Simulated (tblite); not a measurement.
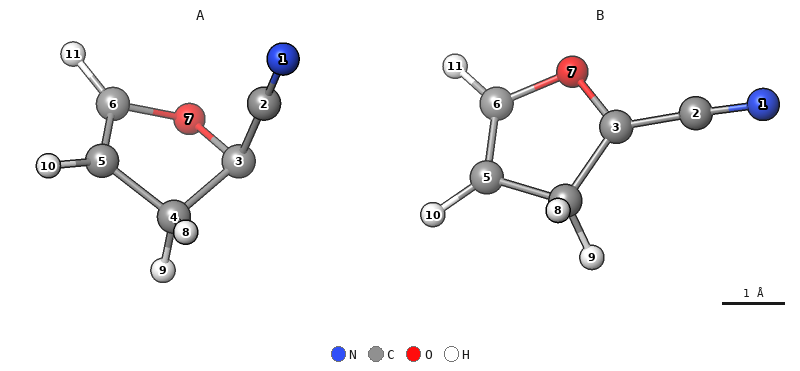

Two geometries of C5H4NO (multiplicity 2), drawn at one scale. One is the start of a relaxation, the other its converged end. Style: ball-and-stick. Shown from a free direction.

The calculation used tblite, GFN2-xTB geometry optimisation, gas phase. 

**Which one is relaxed?**

Structure B is the relaxed one. The energy falls by 44.4 kcal/mol in 54 geometry steps. The atom that moves furthest after the best rigid fit is N1 (1.64 Å). Largest moves by element: N 1.64 Å, H 1.32 Å, O 1.14 Å, C 0.88 Å. Among the contacts that change: C2–C3 1.494 → 1.368 Å, C3–O7 1.427 → 1.361 Å, C6–O7 1.405 → 1.355 Å, C3–C4 1.523 → 1.499 Å. Among the angles between lasting bonds that change: C2–C3–C4 105.7° → 127.0°, C2–C3–O7 109.7° → 122.4°, C4–C3–O7 99.9° → 110.6°.

Timing: the GFN2-xTB geometry optimisation behind this (11 atoms in its input) needed 0.26 s of wall time on one thread of Arm Neoverse V1, with a peak memory of 0.17 GiB. The host was shared with other jobs, which can slow a run.
